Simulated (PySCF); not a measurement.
Input file:

```
{"job": {"kind": "uv", "xc": "CAM-B3LYP", "basis": "def2-SVPD", "ip": false, "nstates": 10}, "charge": 0, "multiplicity": 1}
B      0.409393     0.527583    -2.095732
O      0.356298     0.584941    -0.444928
C      1.111703    -0.437994     0.247191
C      0.353461    -0.639406     1.542398
C     -1.090619    -0.407656     1.107072
C     -0.954547     0.758843     0.149936
H      2.140306    -0.073958     0.357180
H      1.108422    -1.339794    -0.383217
H      0.528046    -1.635867     1.970957
H      0.657831     0.109800     2.290716
H     -1.474923    -1.289576     0.571626
H     -1.770756    -0.186177     1.940928
H     -1.689591     0.777279    -0.663341
H     -0.952327     1.733369     0.660137
F      1.736676     0.420343    -2.343107
F     -0.184256     1.689872    -2.458628
F     -0.313656    -0.592183    -2.388940
```

Run with:

```sh
OMP_NUM_THREADS=1 python probes_run.py task.json out
```

Geometry: PBE0-D3(BJ)/def2-SVP.

Computed with CAM-B3LYP/def2-SVPD, SCF density, gas phase (PySCF 2.14.0).

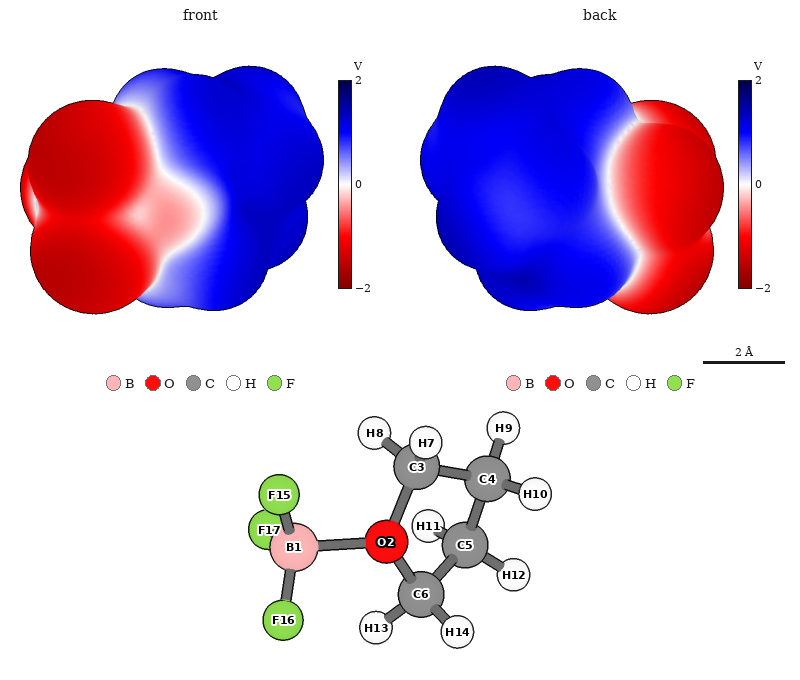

C₄H₈BF₃O (SMILES FB(F)(F)<-O1CCCC1). The electrostatic potential painted on the density surface at 0.002 e/bohr³, seen from the front and from behind; red is negative and blue positive. The bare structure is drawn below in the same view.

Question: Describe the electrostatic potential map.

Answer: The most negative region (about −1.5 V) lies over F15 and F16, the most positive (about +1.4 V) over C3, C6, H9 and H12.

Question: How polar is the molecule by this calculation?

Answer: Its dipole moment is 6.42 D.

Cost: the TDDFT CAM-B3LYP/def2-SVPD run behind this (17 atoms in its input) took 76 s of wall time on one thread of Arm Neoverse V2, with a peak memory of 1.1 GiB. The host was shared with other jobs.
